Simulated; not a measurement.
Single-point calculation, with input and output: Ga$_{2}$AsP

Ga$_{2}$AsP (P3m1, 8 atoms in the cell), computed with DFT, r2SCAN, plane waves, PAW.

The structure was built on a prototype by a generator; it need not be a known phase. The run did not end well. The geometry comes from this level: r2SCAN.

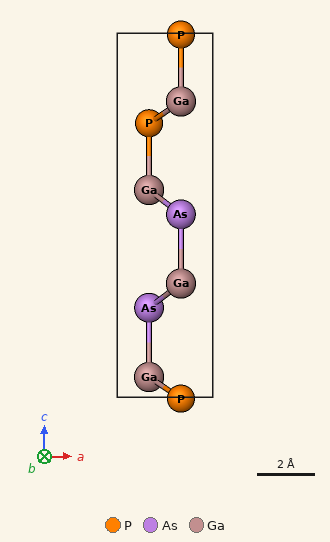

*The structure (ball-and-stick view of the cell of the calculation, along the b axis).*

The input
```yaml
crystal:
  lattice:
    - [3.9185692404, 0.0, 0.0]
    - [-1.9592846202, 3.3935805087, 0.0]
    - [0.0, 0.0, 12.9193121595]
  atoms:
    - { symbol: P, position: [0.6666666667, 0.3333333333, -0.003295984] }
    - { symbol: As, position: [0.6666666667, 0.3333333333, 0.5026442074] }
    - { symbol: P, position: [0.3333333333, 0.6666666667, 0.753016937] }
    - { symbol: As, position: [0.3333333333, 0.6666666667, 0.2463096974] }
    - { symbol: Ga, position: [0.6666666667, 0.3333333333, 0.8127888383] }
    - { symbol: Ga, position: [0.6666666667, 0.3333333333, 0.3128867225] }
    - { symbol: Ga, position: [0.3333333333, 0.6666666667, 0.5696357118] }
    - { symbol: Ga, position: [0.3333333333, 0.6666666667, 0.0560138697] }
kpoints:
  mp_grid: { grid: [6, 6, 2] }
hamiltonian:
  xc: r2scan
scf:
  occupations: { method: fixed }
dielectric: {}
```

Run on 1 × NVIDIA H100 80GB HBM3, 2 threads of AMD EPYC (Zen 3), 1656 GiB of memory available, shared host.

The program's output
```
Engine: dft, x86_64-unknown-linux-gnu
Pseudopotentials: kind: paw
Pseudopotential: P, paw, valence charge 5, recommended cutoff 500 eV (meta_gga), P.paw
Pseudopotential: As, paw, valence charge 15, recommended cutoff 500 eV (meta_gga), As.paw
Pseudopotential: Ga, paw, valence charge 13, recommended cutoff 500 eV (meta_gga), Ga.paw
Functional definition: r2SCAN
  parameter k0 = 0.174
  parameter k1 = 0.065
  parameter a1 = 4.9479
  exchange = r2scan_x(k0 = k0, k1 = k1, a1 = a1)
  correlation = r2scan_c
Crystal: 8 atoms, lattice volume = 171.801 Å³
Basis set: ecut = 500 eV, 4349 PW (Γ), exchange–correlation on 120×120×384 points (64 copies of the dense FFT grid, shifted against one another)
Bands: 56, of which v1, the nominal top of the filled ones, is band 46 counted from 1 (45 counted from 0)
Symmetry: 6 space group operations
k-points: 26 of 72 (irreducible under 2 space group operations, time reversal used)
Non-local potential: P, projectors of the file, l = 0: 2, l = 1: 2, l = 2: 2
Non-local potential: As, projectors of the file, l = 0: 2, l = 1: 2, l = 2: 3, l = 3: 1
Non-local potential: Ga, projectors of the file, l = 0: 2, l = 1: 2, l = 2: 3, l = 3: 1
PAW form: soft (Blöchl's): semilocal exchange-correlation on the pseudo side does not see the compensation charge
PAW frozen core: P, regenerated for the run's functional (the file was generated under x = pbe(κ = 0.804, μ = 0.2195149727645171), c = pbe(β = 0.06672455060314922))
PAW frozen core: As, regenerated for the run's functional (the file was generated under x = pbe(κ = 0.804, μ = 0.2195149727645171), c = pbe(β = 0.06672455060314922))
PAW frozen core: Ga, regenerated for the run's functional (the file was generated under x = pbe(κ = 0.804, μ = 0.2195149727645171), c = pbe(β = 0.06672455060314922))
PAW one-centre angular grid: P, 302 points (default); XC on 160 Gauss nodes
PAW one-centre angular grid: As, 590 points (default); XC on 160 Gauss nodes
PAW one-centre angular grid: Ga, 590 points (default); XC on 160 Gauss nodes
Initial density: superposition of atomic densities (neutral atoms: chi_scale 0, normalization atom), corrected by the library's trained network
Initial wavefunctions: pseudopotential atomic-orbital guess
Functional: x = r2scan, c = r2scan; τ floored in thin density (d = 2e-4 eV/Å³)
SCF iter   1: F=—  HF=-26412.252588 eV  |F-HF|=—  |Δ(HF+E_count)|=         —  Δρ=8.63e-3  dr2=7.87e-2  dr2_τ=2.30e-2  ethr=1.77e-3  ⟨swp⟩=5.1  Hψ=4773  notcnv=0  defer=190
preconditioner: auto → Resta (q_TF=auto, 2.459 Å⁻¹)  ε∞=3.5  [insulator: Δε(μ)=1.218 eV  Ē_g=15.074 eV  n_scr=52 (ndim 8)  ℏωp=24.0 eV  f_vac=0.049  ε∞_Penn≈3.5]
SCF iter   2: F=—  HF=-26412.286798 eV  |F-HF|=—  |Δ(HF+E_count)|=   3.42e-2  Δρ=2.22e-3  dr2=5.44e-3  dr2_τ=3.23e-4  ethr=8.56e-5  ⟨swp⟩=3.0  Hψ=3115  notcnv=0  defer=207
SCF iter   3: F=—  HF=-26412.285469 eV  |F-HF|=—  |Δ(HF+E_count)|=   1.33e-3  Δρ=1.95e-3  dr2=2.88e-3  dr2_τ=3.31e-5  ethr=5.91e-6  ⟨swp⟩=2.0  Hψ=2420  notcnv=0  defer=207
SCF iter   4: F=—  HF=-26412.285690 eV  |F-HF|=—  |Δ(HF+E_count)|=   2.22e-4  Δρ=3.12e-4  dr2=2.27e-4  dr2_τ=3.31e-6  ethr=3.13e-6  ⟨swp⟩=2.0  Hψ=1791  notcnv=0  defer=207
SCF iter   5: F=—  HF=-26412.285669 eV  |F-HF|=—  |Δ(HF+E_count)|=   2.13e-5  Δρ=9.69e-5  dr2=1.34e-5  dr2_τ=6.11e-7  ethr=2.46e-7  ⟨swp⟩=2.0  Hψ=2627  notcnv=0  defer=204
SCF iter   6: F=—  HF=-26412.285944 eV  |F-HF|=—  |Δ(HF+E_count)|=   2.75e-4  Δρ=3.85e-5  dr2=2.78e-6  dr2_τ=9.77e-8  ethr=1.46e-8  ⟨swp⟩=2.1  Hψ=2571  notcnv=0  defer=170
SCF iter   7: F=—  HF=-26412.285946 eV  |F-HF|=—  |Δ(HF+E_count)|=   2.44e-6  Δρ=8.94e-6  dr2=2.19e-7  dr2_τ=1.96e-9  ethr=3.02e-9  ⟨swp⟩=2.2  Hψ=2202  notcnv=0  defer=171
SCF iter   8: F=—  HF=-26412.285946 eV  |F-HF|=—  |Δ(HF+E_count)|=   4.52e-8  Δρ=4.03e-6  dr2=3.17e-8  dr2_τ=6.97e-10  ethr=2.38e-10  ⟨swp⟩=2.0  Hψ=2549  notcnv=0  defer=171
SCF iter   9: F=—  HF=-26412.285946 eV  |F-HF|=—  |Δ(HF+E_count)|=   1.75e-9  Δρ=1.27e-6  dr2=3.54e-9  dr2_τ=1.10e-10  ethr=3.44e-11  ⟨swp⟩=2.0  Hψ=2626  notcnv=0  defer=171
SCF iter  10: F=—  HF=-26412.285946 eV  |F-HF|=—  |Δ(HF+E_count)|=  7.28e-11  Δρ=5.14e-7  dr2=6.36e-10  dr2_τ=1.14e-11  ethr=3.85e-12  ⟨swp⟩=2.0  Hψ=2548  notcnv=0  defer=171
SCF iter  11: F=-26412.285946 eV  HF=-26412.285946 eV  |F-HF|=2.18e-11  |Δ(HF+E_count)|=  2.84e-10  Δρ=2.18e-7  dr2=6.49e-11  dr2_τ=1.38e-12  ethr=1.00e-12  ⟨swp⟩=10.1  Hψ=7019  notcnv=0
SCF 1 converged in 11 iterations: F = -26412.285946 eV  dr2 = 6.49e-11
  greatest PAW one-centre occupation: 0.999 electrons in one spin orbital (limit 2), on the As atom at site 3 (counted from 0), in its partial waves of l = 2
the response reads at least the filled bands of the reference SCF and the lowest empty band at each k-point, and that SCF's band table does not vouch for those bands. The notice of the band table in this run's record says why
DFPT response loops at Γ: preconditioner auto → Resta (q_TF=auto, 2.459 Å⁻¹)  ε∞=7.1 (no band partly filled); β = 1.00, the filter's whole step (`scf.mixing.beta` (0.50) is not read by the response loops at its default; to damp them type it under 1.00, their step now; it binds the ground state too); Broyden in place of MSR1
── the response to a field inside a basis, on 20×20×6 k-points: an SCF that follows is theirs, and a resumed run solves both again ──
Bands: 47, of which v1, the nominal top of the filled ones, is band 46 counted from 1 (45 counted from 0)
k-points: 630 of 2400 (irreducible under 2 space group operations, time reversal used)
Initial density: handed on by an earlier stage of this run
Initial wavefunctions: pseudopotential atomic-orbital guess (no wavefunctions were taken with the density)
Eigensolver: Dense (630 Hₖ)
SCF iter   1: F=—  HF=-26411.791197 eV  |F-HF|=—  |Δ(HF+E_count)|=         —  Δρ=7.41e-4  dr2=6.24e-4  dr2_τ=3.49e-5  ethr=1.00e-1
preconditioner: auto → Resta (q_TF=auto, 2.459 Å⁻¹)  ε∞=4.4  [insulator: Δε(μ)=1.268 eV  Ē_g=13.112 eV  n_scr=52 (ndim 8)  ℏωp=24.0 eV  f_vac=0.048  ε∞_Penn≈4.4]
SCF iter   2: F=—  HF=-26411.791375 eV  |F-HF|=—  |Δ(HF+E_count)|=   1.78e-4  Δρ=4.35e-4  dr2=2.09e-4  dr2_τ=5.95e-6  ethr=6.78e-7
SCF iter   3: F=—  HF=-26411.791504 eV  |F-HF|=—  |Δ(HF+E_count)|=   1.29e-4  Δρ=1.92e-4  dr2=5.22e-5  dr2_τ=9.87e-7  ethr=2.27e-7
SCF iter   4: F=—  HF=-26411.791530 eV  |F-HF|=—  |Δ(HF+E_count)|=   2.66e-5  Δρ=3.37e-5  dr2=2.87e-6  dr2_τ=3.39e-8  ethr=5.67e-8
SCF iter   5: F=—  HF=-26411.791531 eV  |F-HF|=—  |Δ(HF+E_count)|=   8.59e-7  Δρ=1.25e-5  dr2=2.93e-7  dr2_τ=4.96e-9  ethr=3.12e-9
SCF iter   6: F=-26411.791531 eV  HF=-26411.791531 eV  |F-HF|=3.77e-9  |Δ(HF+E_count)|=   9.27e-8  Δρ=4.14e-6  dr2=3.09e-8  dr2_τ=5.75e-10  ethr=3.18e-10
SCF 1 converged in 6 iterations: F = -26411.791531 eV  dr2 = 3.09e-8
DFPT response loops at Γ: preconditioner auto → Resta (q_TF=auto, 2.459 Å⁻¹)  ε∞=6.9 (no band partly filled); β = 1.00, the filter's whole step (`scf.mixing.beta` (0.50) is not read by the response loops at its default; to damp them type it under 1.00, their step now; it binds the ground state too); Broyden in place of MSR1
Step cancelled. What follows is not a result of the run: it is the report of the run's own solve, on kpoints, which converged after 11 SCF iterations.
Free energy (F): -26412.285946 eV
Harris-Foulkes:  -26412.285946 eV  (|F-HF|=2.18e-11)
Internal energy: -26412.285946 eV  (E = F + TS)
E sigma→0 (E₀):  -26412.285946 eV
Fermi energy:    7.632184 eV
--- Per-component energies (eV) ---
  E_band       = -804.226733
  E_kinetic    = 807.796435
  E_local      = -13666.528431  (includes V_loc(G=0)·N_el)
  E_nonlocal   = 435.326431
  E_hartree    = 6703.804541
  E_xc         = -514.914251
  E_vxc        = -537.059127  (∫ρ·V_xc dr)
  E_paw        = -12864.250510  (= ΣΔE_a)
  E_vpaw       = -1278.371585  (= ΣTr[D̂ρ^β])
  E_aug_tail   = -0.000168  (compensation charges beyond the density's cutoff)
  E_vtau       = 27.000134  (kinetic-family band-sum trace: ∫τ·v_τ [+ j·A + Jᵃ·Aᵃ] dr)
  E_ewald      = -7307.811213
  E_core_change = -5.708779  (= ΣΔE_core)
  E_smearing   = -0.000000  (= −TS)
  E_closure    = 0.000000  (closes the sum)
  Σ components = -26412.285946   (vs F -26412.285946, Δ=0.00e0)
--- Band table (eV; the first three rows and the last of 26) ---
  k-point 0: bands = ["-28.1695", "-28.1634", "-28.1634", "-28.1564", "-28.1496", "-28.1496", "-28.1491", "-28.1491", "-28.1349", "-28.1349", "-7.8584", "-7.8089", "-7.7824", "-7.7824", "-7.7575", "-7.7575", "-7.7047", "-7.7003", "-7.7003", "-7.6701", "-7.6701", "-7.6575", "-7.6336", "-7.6336", "-7.6145", "-7.6145", "-7.5506", "-7.5506", "-7.5269", "-7.5269", "-5.6985", "-4.9467", "-4.9137", "-3.6807", "0.5766", "3.2841", "3.2908", "6.0665", "6.0665", "6.6657", "6.6657", "6.9283", "6.9283", "7.3023", "7.6322", "7.6322", "8.8227", "9.1521", "9.6852", "9.7854", "11.2855", "11.2855", "11.8036", "12.1305", "12.1305", "12.2762"]
  k-point 1: bands = ["-28.1695", "-28.1634", "-28.1634", "-28.1564", "-28.1496", "-28.1496", "-28.1491", "-28.1491", "-28.1349", "-28.1349", "-7.8580", "-7.8099", "-7.7824", "-7.7824", "-7.7575", "-7.7575", "-7.7029", "-7.7003", "-7.7003", "-7.6700", "-7.6700", "-7.6589", "-7.6337", "-7.6337", "-7.6145", "-7.6145", "-7.5506", "-7.5506", "-7.5269", "-7.5269", "-5.5523", "-5.4336", "-4.2872", "-4.0126", "1.3481", "1.4714", "5.4609", "5.6761", "6.0999", "6.0999", "6.5073", "6.5073", "7.1508", "7.1508", "7.5286", "7.5286", "8.8922", "9.3018", "10.0672", "10.2900", "11.3889", "11.3889", "11.7473", "11.7473", "11.8575", "12.1587"]
  k-point 2: bands = ["-28.1693", "-28.1635", "-28.1632", "-28.1561", "-28.1496", "-28.1493", "-28.1492", "-28.1490", "-28.1349", "-28.1345", "-7.8653", "-7.8144", "-7.7940", "-7.7743", "-7.7564", "-7.7486", "-7.7145", "-7.7022", "-7.6985", "-7.6769", "-7.6686", "-7.6634", "-7.6330", "-7.6258", "-7.6111", "-7.6058", "-7.5555", "-7.5495", "-7.5317", "-7.5261", "-5.3791", "-4.6541", "-4.6218", "-3.4350", "0.7248", "3.0553", "3.0586", "4.3983", "5.2441", "5.4452", "5.5783", "5.6087", "6.2265", "6.4310", "6.9125", "7.2329", "9.7543", "10.2692", "10.5048", "10.6002", "11.5674", "11.9176", "12.0974", "12.2616", "12.3339", "13.0546"]
  k-point 25: bands = ["-28.1685", "-28.1638", "-28.1630", "-28.1552", "-28.1496", "-28.1494", "-28.1488", "-28.1483", "-28.1347", "-28.1336", "-7.8871", "-7.8465", "-7.8193", "-7.7593", "-7.7440", "-7.7389", "-7.7300", "-7.7072", "-7.6956", "-7.6920", "-7.6828", "-7.6652", "-7.6112", "-7.6077", "-7.5947", "-7.5854", "-7.5626", "-7.5454", "-7.5395", "-7.5240", "-3.7662", "-3.6463", "-3.0474", "-2.8214", "0.5342", "0.6628", "1.4866", "1.5552", "3.5403", "3.7480", "4.2043", "4.3917", "4.9166", "5.1019", "5.5734", "5.7439", "10.0920", "10.2675", "10.8794", "11.2333", "11.5274", "11.7170", "12.2399", "12.4059", "12.9562", "13.2336"]
End of that report.
Error: SIGTERM received: cancelled by the caller after 0 completed visits to k-points in the stopped stage of the field's basis
```

What the run reported

```csv
quantity,value
outcome,stopped at the time limit
space group (tolerance 0.01 Å),P3m1 (156)
wall time,7.3 min (CPU time 11 min)
peak memory,21 GiB
```

What went wrong

The run was cut off by its time limit, so the output is incomplete.
